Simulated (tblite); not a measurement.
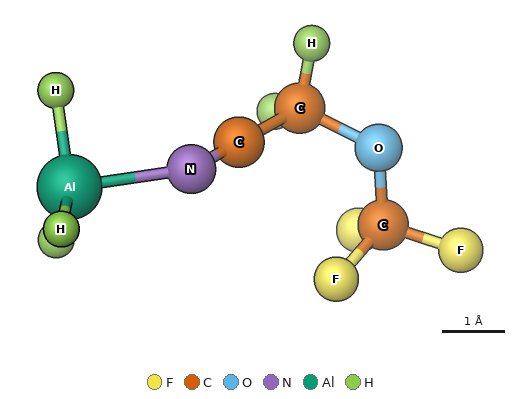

Fig. 1: The starting structure (ball-and-stick view, seen at a tilt). Sticks mark near contacts. Bond lengths as drawn: Al–H 1.55 to 1.58 Å, Al–N 2.01 Å, C–C 1.45 Å, C–F 1.32 to 1.34 Å, C–H 1.10 Å, C–N 1.15 Å and C–O 1.33 to 1.43 Å.

Molecular dynamics, with input and output: C$_{3}$H$_{5}$AlF$_{3}$NO

C$_{3}$H$_{5}$AlF$_{3}$NO, SMILES FC(F)(F)OCC#[N+][AlH3-], computed with GFN2-xTB Langevin dynamics, gas phase (tblite 0.8.0).

**The program's output**
```
t/fs     T/K      E/eV
    0.0   464.8   -849.44632
   25.0   211.8   -848.72857
   50.0   376.5   -848.75002
   75.0   440.2   -848.53708
  100.0   454.6   -848.35295
  125.0   522.1   -848.31639
  150.0   680.8   -848.73173
  175.0   558.0   -848.65107
  200.0   660.3   -848.69044
  225.0   730.3   -848.66871
  250.0   727.2   -848.19078
  275.0   518.5   -848.36140
  300.0   556.9   -848.35635
  325.0   662.3   -848.68529
  350.0   588.1   -848.46578
  375.0   692.1   -848.16115
  400.0   726.9   -848.48667
  425.0   634.3   -847.99462
  450.0   702.7   -848.55582
  475.0   747.9   -848.23226
  500.0   477.8   -847.86234
  525.0   773.0   -848.63911
  550.0   596.9   -848.28813
  575.0   764.3   -848.12818
  600.0   600.5   -847.83019
  625.0   576.2   -847.66777
  650.0   784.6   -847.95567
  675.0   718.9   -847.48701
  700.0   819.3   -847.87098
  725.0  1031.3   -847.91623
  750.0   891.3   -847.87190
  775.0   922.3   -847.69733
  800.0   626.9   -847.53163
  825.0   637.3   -848.01353
  850.0   635.7   -848.04281
  875.0   959.0   -848.29853
  900.0   854.7   -848.38222
  925.0   800.4   -848.34968
  950.0   919.7   -848.27749
  975.0   667.0   -847.80820
 1000.0   867.5   -848.26367
```

**Trajectory as extended XYZ (Å, eV, eV/Å), 15 of the 41 frames kept, from step=0 to step=40**
```
14
Properties=species:S:1:pos:R:3:forces:R:3 step=0 time_fs=0.0 energy=-849.44632 temperature=464.8
F    -1.5994    1.5055    0.2662   -0.0025   0.0003  -0.0007
C    -2.4366    0.5322   -0.1135   -0.0010   0.0001   0.0002
F    -2.5185    0.6232   -1.4499    0.0010   0.0036  -0.0006
F    -3.6277    0.8058    0.3835    0.0010  -0.0012   0.0027
O    -2.0647   -0.6803    0.2965   -0.0003  -0.0038   0.0001
C    -0.8362   -1.1808   -0.2315   -0.0005   0.0007   0.0029
C     0.3285   -0.5023    0.2906    0.0049   0.0017  -0.0047
N     1.2483    0.0342    0.7131    0.0058   0.0023   0.0025
Al    3.1536    0.5439    0.3266   -0.0002  -0.0096  -0.0015
H    -0.8083   -2.2324    0.0750   -0.0031  -0.0065  -0.0012
H    -0.8219   -1.1163   -1.3297   -0.0021   0.0037  -0.0026
H     2.8111    1.3774   -0.9583    0.0021  -0.0018  -0.0016
H     3.6800    1.2736    1.5927   -0.0017   0.0036  -0.0012
H     3.4912   -0.9842    0.1164   -0.0035   0.0068   0.0059
14
Properties=species:S:1:pos:R:3:forces:R:3 step=3 time_fs=75.0 energy=-848.53708 temperature=440.2
F    -1.4960    1.4287    0.2367    0.7831   2.0159   0.2703
C    -2.3456    0.5919   -0.2571   -1.0431  -1.4352   1.4041
F    -2.4042    0.7556   -1.5577    0.0682  -0.3145  -0.2983
F    -3.5913    0.8344    0.2505    0.9559   0.1122  -0.5739
O    -2.0253   -0.6274    0.2524   -2.7084   0.3101  -0.8280
C    -0.8380   -1.2771    0.0405   -0.2157  -2.9224   0.5814
C     0.2577   -0.5893    0.5593    6.1546   3.2726   1.3420
N     1.2837   -0.0079    0.8152   -5.6227  -2.9695  -0.5576
Al    2.9545    0.5563    0.2951    1.0302  -0.8372  -0.1759
H    -1.0546   -2.2595    0.6780    0.7287   1.3593  -1.0694
H    -0.6064   -1.5971   -0.9971   -0.2944   0.2233   0.1339
H     2.5971    1.1618   -1.0280   -0.1227   0.6374  -0.6539
H     3.6326    1.3290    1.4354    0.0986   0.0907   0.1157
H     3.1175   -1.0853    0.0126    0.1877   0.4573   0.3095
14
Properties=species:S:1:pos:R:3:forces:R:3 step=6 time_fs=150.0 energy=-848.73173 temperature=680.8
F    -1.2796    1.4121   -0.0926    0.0375  -0.9246   0.0806
C    -2.2973    0.5000   -0.2367    0.3932   1.5541  -0.0557
F    -2.4215    0.3524   -1.5527    0.5190  -0.9730  -0.3670
F    -3.3575    1.2209    0.0599   -0.6981  -0.4354   0.9674
O    -2.1718   -0.6062    0.5053   -0.5201   0.5359  -0.0146
C    -1.0078   -1.3650    0.2916    0.5481  -1.5857  -0.3495
C     0.2076   -0.7861    0.7798    0.5944   1.2194  -0.3652
N     1.1422   -0.1520    0.9938    0.2113  -0.2699   0.1136
Al    2.8897    0.7762    0.2063    0.4602  -0.0259  -0.3438
H    -1.0220   -2.4214    0.6795   -0.8350   0.8383   0.3479
H    -0.8879   -1.5600   -0.7758    0.2116   0.2573  -0.5683
H     2.5371    1.3521   -1.2601   -0.2075   0.1045   0.5979
H     3.2695    1.8344    1.4852   -0.3103  -0.7849  -0.7377
H     3.6168   -0.6748   -0.2110   -0.4042   0.4898   0.6944
14
Properties=species:S:1:pos:R:3:forces:R:3 step=9 time_fs=225.0 energy=-848.66871 temperature=730.3
F    -1.1212    1.2826   -0.3187   -0.3469  -0.6899   0.4192
C    -2.1970    0.4396   -0.2399    0.5527   0.7245  -0.7741
F    -2.3087   -0.0862   -1.4412    0.0987  -0.3215  -1.5056
F    -3.2395    1.2307   -0.0981   -0.2009  -0.1959   0.6724
O    -2.1481   -0.5337    0.6430    0.4777  -0.5988   1.2584
C    -1.0043   -1.4175    0.7039    0.5560   1.0807   1.4014
C     0.2766   -0.7437    0.5702   -2.4426  -0.8918   0.7025
N     1.3141   -0.2974    0.5510    1.6475   0.4341   0.0528
Al    2.4834    1.1681    0.3531    0.5143   2.6122   0.4597
H    -1.0307   -1.9454    1.6968   -0.1885   0.7875  -0.3220
H    -0.8914   -2.2220    0.0335   -0.8914  -0.9706  -1.6554
H     1.8784    2.4658   -0.5141    0.0223  -0.8441   0.3702
H     2.7706    1.5907    1.9308   -0.4023  -0.4296  -0.5298
H     3.5219    0.3385   -0.3143    0.6033  -0.6969  -0.5495
14
Properties=species:S:1:pos:R:3:forces:R:3 step=11 time_fs=275.0 energy=-848.36140 temperature=518.5
F    -1.1445    1.0539   -0.5396    0.4486   0.5738   0.8556
C    -2.1918    0.3004   -0.2547    0.0581  -1.2131   0.3184
F    -2.4425   -0.2623   -1.4064   -0.1402  -1.6020  -1.8514
F    -3.2530    0.9804   -0.0330   -1.0937   1.6354   1.0850
O    -2.0511   -0.6342    0.7351   -0.9107   1.7870  -0.1898
C    -0.9749   -1.4404    0.5352    2.0880  -0.9210   0.4907
C     0.3168   -0.7517    0.6258    0.6651  -0.1467  -0.4953
N     1.3756   -0.3012    0.5497   -0.6065   0.3108   0.1655
Al    2.4770    1.7099    0.4567    2.1608  -0.4246   1.1010
H    -0.9655   -2.2972    1.2012   -0.2152   0.1462   1.2336
H    -1.0238   -2.0143   -0.3642    0.0526   0.0530  -1.7059
H     1.6331    2.6593   -0.3416   -0.8477   0.2070  -0.2072
H     2.7942    1.6292    2.1219   -0.7578  -0.0647  -0.8528
H     4.0260    1.7270   -0.1917   -0.9014  -0.3412   0.0527
14
Properties=species:S:1:pos:R:3:forces:R:3 step=14 time_fs=350.0 energy=-848.46578 temperature=588.1
F    -1.3255    1.0029   -0.6692    0.1067   0.4500   0.5642
C    -2.2361    0.0679   -0.3268    0.2473   1.9687  -1.2189
F    -2.4038   -0.4856   -1.5425   -0.9094  -0.7603   0.2268
F    -3.3290    0.7197    0.0745    0.1402  -0.4544  -0.5002
O    -1.8551   -0.7304    0.6162   -1.6754   0.8313   0.7979
C    -0.6552   -1.3767    0.5007   -0.7816  -4.3705  -0.9082
C     0.5237   -0.6576    0.6883    2.3807   2.3655   0.4903
N     1.3629    0.1569    0.7243   -1.2708  -1.3293   0.2254
Al    2.3457    1.9306    0.5853   -0.6592  -0.9093  -1.2048
H    -0.9748   -2.2740    1.1413    1.6026   0.7564   0.0479
H    -0.5787   -1.9094   -0.5072    0.1095   0.6585   0.4007
H     0.7637    2.2175   -0.0112    0.8985   0.3173   0.6457
H     2.9904    2.5162    1.9137   -0.1705  -0.0365  -0.3077
H     3.2050    1.2428   -0.6550   -0.0187   0.5126   0.7408
14
Properties=species:S:1:pos:R:3:forces:R:3 step=17 time_fs=425.0 energy=-847.99462 temperature=634.3
F    -1.2731    0.9271   -0.9403    0.7189   0.8934   0.8677
C    -2.1972    0.1369   -0.4336    2.3269  -2.5912   0.0096
F    -2.3479   -0.6617   -1.5834   -1.3899   0.3369   1.2973
F    -3.1757    0.8492    0.0128   -0.6653  -0.3335  -0.5769
O    -1.8103   -0.7360    0.6120   -0.1010   1.5720  -0.4651
C    -0.5074   -1.3388    0.7038   -1.3149  -0.4819  -4.4750
C     0.6242   -0.5904    1.0506   -1.7762  -0.6422  -0.1692
N     1.5488    0.0539    1.0278    2.3664   1.8570   0.3926
Al    1.9287    1.9863    0.4889   -1.7878  -0.9783  -1.2106
H    -0.6259   -2.2803    1.1214   -0.4003  -1.4762   1.8143
H    -0.3027   -1.7512   -0.4161    0.1334   0.9968   1.3666
H     0.6459    2.7848    1.1704    0.4336  -0.3494  -0.4826
H     3.2166    2.2138    1.0680    1.6822   0.4665   0.7741
H     1.9691    1.1694   -1.0879   -0.2259   0.7302   0.8573
14
Properties=species:S:1:pos:R:3:forces:R:3 step=20 time_fs=500.0 energy=-847.86234 temperature=477.8
F    -1.0784    0.9341   -0.9177   -0.2974  -1.5388   1.0792
C    -2.0751    0.0331   -0.3365    0.0014   4.3188  -1.6237
F    -2.2665   -0.7643   -1.3960   -0.9067   0.2713   0.5820
F    -3.0322    1.0326   -0.1593    0.4737  -2.4602  -0.1653
O    -1.7687   -0.5471    0.7698    1.9753  -1.3928  -0.6341
C    -0.5633   -1.4137    0.4539   -0.0758  -0.0956   2.9691
C     0.6794   -0.7133    0.7115   -0.6708   0.2650   1.9235
N     1.4180    0.0395    1.1848    0.0598   0.1349  -0.6573
Al    1.6610    1.9201    0.5109    0.1517   0.8499  -1.3845
H    -0.6243   -2.4209    0.9951   -0.1736   1.3918  -0.5514
H    -0.4014   -1.4943   -0.5506   -0.5920  -0.9782  -3.0767
H     0.4019    2.2799    1.1986   -0.9510  -0.0769   1.0088
H     3.0445    2.1922    0.9653    0.9386  -0.1623   0.5066
H     1.4827    2.4291   -0.9841    0.0669  -0.5271   0.0237
14
Properties=species:S:1:pos:R:3:forces:R:3 step=23 time_fs=575.0 energy=-848.12818 temperature=764.3
F    -1.2065    0.9970   -0.8053    1.1116   0.7094  -1.3395
C    -2.0919    0.1218   -0.4545    1.1051  -0.9845   3.0665
F    -2.2301   -0.8315   -1.3673   -0.7286   0.7511  -0.4176
F    -3.1607    0.8909   -0.1356    0.3461  -1.7651  -0.5201
O    -1.6368   -0.5127    0.7254   -2.6910   2.1117   0.3375
C    -0.5377   -1.4110    0.9321   -1.0351   1.3679  -3.1054
C     0.6327   -0.6388    0.5442    0.9237  -1.1665   0.3297
N     1.6126   -0.0684    0.3604   -0.8904   0.0203  -0.2215
Al    1.6670    2.0201    0.6683    0.6545  -1.3175  -0.4621
H    -0.6108   -1.5616    1.9561    0.2930  -0.4117   1.9570
H    -0.9388   -2.2608    0.3690    1.4072  -0.6290  -0.1741
H     0.5462    1.8737    1.8573    0.3625   0.5176  -0.3128
H     3.2930    1.7425    0.8946   -0.7942   0.5646   0.2393
H     1.2927    2.3142   -0.8784   -0.0643   0.2319   0.6232
14
Properties=species:S:1:pos:R:3:forces:R:3 step=26 time_fs=650.0 energy=-847.95567 temperature=784.6
F    -1.0932    0.7522   -0.9744    1.9235   1.1687  -1.0252
C    -1.9475    0.0645   -0.3412   -2.5474   1.0476   3.4386
F    -2.2678   -0.9546   -1.0647    0.3051  -2.1503  -0.5653
F    -3.0754    0.7432   -0.2510   -1.2605   1.2516  -0.5388
O    -1.6990   -0.1256    1.0113    1.5216  -0.4793  -2.6937
C    -0.5597   -0.9923    1.1318   -0.5551  -0.5644   0.3562
C     0.6604   -0.6099    0.3913    1.2155   1.4020   0.5579
N     1.6704   -0.0988    0.0667   -2.4413  -0.9491   0.5487
Al    1.5095    1.9173    0.5625    1.0829   0.5347  -1.4628
H    -0.3798   -0.7524    2.2341    0.2725  -1.3382  -1.0414
H    -1.0075   -2.0023    0.7511    1.3493   0.9174   1.1641
H     0.2213    2.3808    1.0700   -1.3243  -0.1114   1.3147
H     2.8861    2.0371    1.2380    0.0696  -0.3307   0.3325
H     1.3322    2.5443   -0.8583    0.3886  -0.3986  -0.3856
14
Properties=species:S:1:pos:R:3:forces:R:3 step=29 time_fs=725.0 energy=-847.91623 temperature=1031.3
F    -0.9861    0.4502   -1.1399    0.2908   0.4565  -1.0582
C    -1.9466    0.0115   -0.3734   -0.2790  -1.6954   0.0126
F    -2.3456   -1.1916   -0.9145    0.4675   0.0960   0.0218
F    -2.9992    0.7489   -0.4345   -1.1449   1.2815  -0.5079
O    -1.6464   -0.0805    0.8840    1.6993  -1.2903   2.2524
C    -0.3478   -0.7607    1.4288   -2.2220   5.1415   0.0165
C     0.6584   -0.3755    0.5388    2.5864   1.0112  -1.4979
N     1.4927   -0.0368   -0.1992   -0.9363  -0.1623   1.2857
Al    1.4018    2.0125    0.6681   -1.1597   0.8899   0.7359
H    -0.2846   -0.0243    2.3628    0.1531  -1.9659  -1.0639
H    -0.3792   -1.7780    1.3597   -0.7756  -2.6794   0.8783
H    -0.0523    2.6840    0.3431    0.4893  -0.4752  -0.0573
H     1.3326    2.0520    2.3943    0.4095  -0.5376  -0.9681
H     2.5253    2.3008   -0.3139    0.4215  -0.0704  -0.0499
14
Properties=species:S:1:pos:R:3:forces:R:3 step=31 time_fs=775.0 energy=-847.69733 temperature=922.3
F    -1.1331    0.4129   -1.2423    0.7783  -1.4381  -0.6312
C    -2.0254   -0.0931   -0.3289    0.0295   1.9295  -2.3266
F    -2.4105   -1.3254   -0.6944    0.2679   0.6824   0.1402
F    -2.9774    0.7920   -0.5672   -1.4622  -0.5050   0.8467
O    -1.5243    0.0495    0.8525   -1.7235  -0.5306   1.9715
C    -0.6237   -0.9498    1.2189    3.8540   2.3576  -1.2299
C     0.6064   -0.3574    0.4910   -0.3812  -1.7903   1.1471
N     1.5543    0.1285    0.0641   -0.2005   0.4169   0.0594
Al    1.5980    2.0690    0.6735   -0.3402   2.1328   0.5869
H    -0.2841   -0.7679    2.2509   -0.7073  -0.4903   0.0204
H    -0.7479   -1.9372    0.8358   -0.6230  -0.7773   0.2003
H     0.2082    2.7007   -0.1449    0.6866  -0.7547   0.5740
H     1.5258    2.0846    2.5979   -0.0912  -0.5141  -1.4005
H     2.8416    2.9216    0.1711   -0.0872  -0.7188   0.0417
14
Properties=species:S:1:pos:R:3:forces:R:3 step=34 time_fs=850.0 energy=-848.04281 temperature=635.7
F    -1.2926    0.5007   -1.5467   -0.5866  -1.4902   1.7757
C    -2.0923   -0.0769   -0.5782   -0.8370  -0.8440   0.6505
F    -2.5474   -1.3153   -0.9361    0.0889   0.5156  -1.9991
F    -3.1640    0.7275   -0.5311    0.7156  -0.4615   0.1464
O    -1.7219   -0.3689    0.6961    2.6658   0.7874   0.2405
C    -0.4591   -1.1299    1.0534   -0.2318   2.4417  -0.7504
C     0.7521   -0.3203    0.7827    0.8576   0.1893  -0.2504
N     1.7340    0.3089    0.7754   -1.8288  -1.2039  -0.3493
Al    1.8196    2.2924    0.8023    0.8047   0.1407  -0.3533
H    -0.4229   -1.0507    2.1262   -0.6256  -0.2888   0.8363
H    -0.4105   -2.1712    0.7442   -0.2435   0.1260  -0.5002
H     0.3497    2.7467    0.8337   -0.4024   0.3509  -0.9106
H     1.8943    2.0704    2.2802    0.6426  -0.1685   1.1208
H     3.1745    2.5726   -0.1518   -1.0197  -0.0948   0.3431
14
Properties=species:S:1:pos:R:3:forces:R:3 step=37 time_fs=925.0 energy=-848.34968 temperature=800.4
F    -1.3682    0.4186   -1.5081    1.0346   0.0564   0.1528
C    -2.2276   -0.0808   -0.6550   -0.3280  -1.1174   1.5904
F    -2.7852   -1.1194   -1.2550   -0.2500  -0.9090  -0.7197
F    -3.1738    0.8006   -0.5528   -0.5400   0.7130   0.9132
O    -1.7526   -0.5854    0.5889   -0.1408   1.9912  -2.4835
C    -0.4435   -1.0559    0.4346    0.8320  -2.3729   1.1170
C     0.6589   -0.1822    0.9367    2.6357  -0.4169  -0.5615
N     1.7716    0.2077    1.0664   -3.7277  -0.4988  -0.1938
Al    2.1009    2.2620    1.2284   -0.4055  -0.2677   0.4931
H    -0.5041   -2.1503    0.9588    0.6352   2.2571  -0.3088
H    -0.1882   -1.3955   -0.6057   -0.1356   0.7203   0.4383
H     0.6275    3.1030    1.0221    0.8700  -0.4843   0.0147
H     2.5244    1.9119    2.7793   -0.2008   0.2367  -0.5284
H     3.2308    2.2841    0.1224   -0.2792   0.0923   0.0762
14
Properties=species:S:1:pos:R:3:forces:R:3 step=40 time_fs=1000.0 energy=-848.26367 temperature=867.5
F    -1.4034    0.7693   -1.4106   -0.9994  -0.4432   0.7405
C    -2.2575   -0.0888   -0.7108    2.4856  -0.3342  -0.5495
F    -2.6340   -0.9574   -1.6591   -0.0637  -0.0982   0.2318
F    -3.2993    0.5343   -0.2737   -0.0952   0.2916   0.1420
O    -1.5751   -0.6682    0.3142   -1.2873   0.0803   0.1846
C    -0.3143   -1.3114    0.1682    0.7041   0.7046  -0.8220
C     0.6694   -0.4951    0.8839    0.7728   4.4655   1.9753
N     1.0563    0.4593    1.5143   -0.9956  -3.7837  -2.7527
Al    2.2516    2.2615    1.3701    0.6756   0.4349   0.3477
H    -0.2730   -2.3221    0.5038   -0.5886  -0.8738   1.1617
H    -0.1206   -1.5060   -0.8920    0.5021   0.7535  -0.3639
H     2.6860    2.8544   -0.0147   -0.5946  -0.0030  -0.1598
H     1.6275    3.4546    2.4064    0.1065  -0.9867  -0.5210
H     3.5605    1.3416    1.6094   -0.6223  -0.2076   0.3853
```

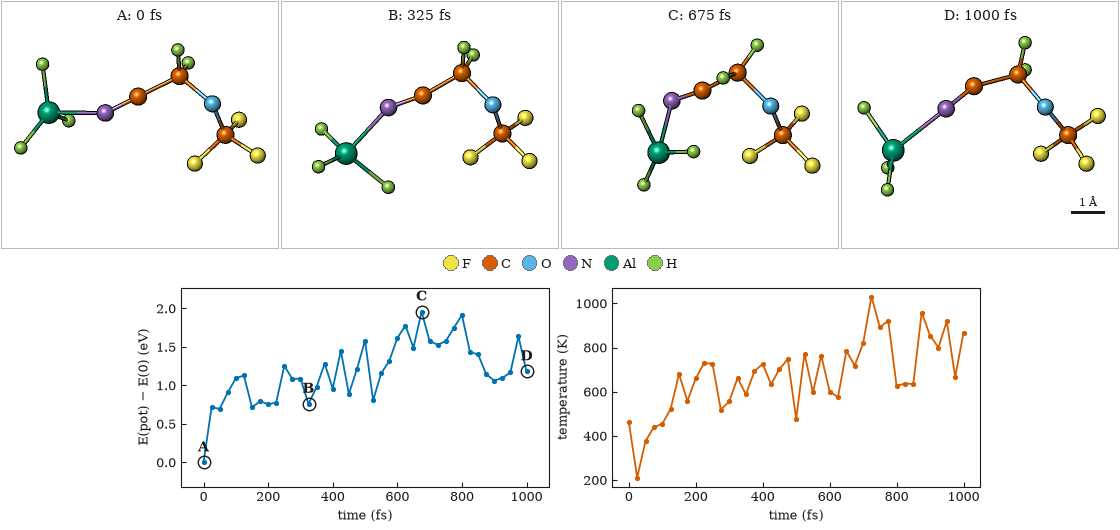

Fig. 2: Frames of the molecular dynamics (ball-and-stick, seen at a tilt) above the curves, on which the letters mark them. The trajectory kept here has 41 frames over 1000 fs. The temperature starts at 465 K, ranges from 212 to 1031 K and averages 758 K over the second half. The potential energy ends 1.183 eV above its first value. After an unweighted best fit of the last frame on the first, the root-mean-square displacement is 0.65 Å, and F1 has moved furthest (1.15 Å).

The run was set up as follows.

**Input**
```
{"job": {"kind": "md", "xc": "GFN2-xTB", "basis": "xTB", "temperature": 600, "steps": 2000, "every": 50}, "charge": 0, "multiplicity": 1}
F     -1.599439     1.505473     0.266238
C     -2.436637     0.532214    -0.113489
F     -2.518536     0.623220    -1.449898
F     -3.627684     0.805842     0.383487
O     -2.064710    -0.680287     0.296531
C     -0.836168    -1.180798    -0.231541
C      0.328519    -0.502257     0.290643
N      1.248301     0.034178     0.713073
Al     3.153560     0.543924     0.326564
H     -0.808292    -2.232435     0.075030
H     -0.821897    -1.116336    -1.329712
H      2.811094     1.377371    -0.958286
H      3.679970     1.273640     1.592746
H      3.491240    -0.984221     0.116448
```

The first line tells a small driver script what to run in tblite; the rest is the geometry in Å.

Command:
```bash
OMP_NUM_THREADS=1 python <driver script> task.json out
```

**Results in brief**

```json
{"quantity": "outcome", "value": "finished"}
{"quantity": "mean temperature over the second half", "value": "758 K"}
{"quantity": "trajectory", "value": "41 frames kept, 1000 fs"}
{"quantity": "hardware", "value": "1 CPU thread, shared host"}
{"quantity": "wall time", "value": "48 s"}
{"quantity": "peak memory", "value": "0.19 GiB"}
```
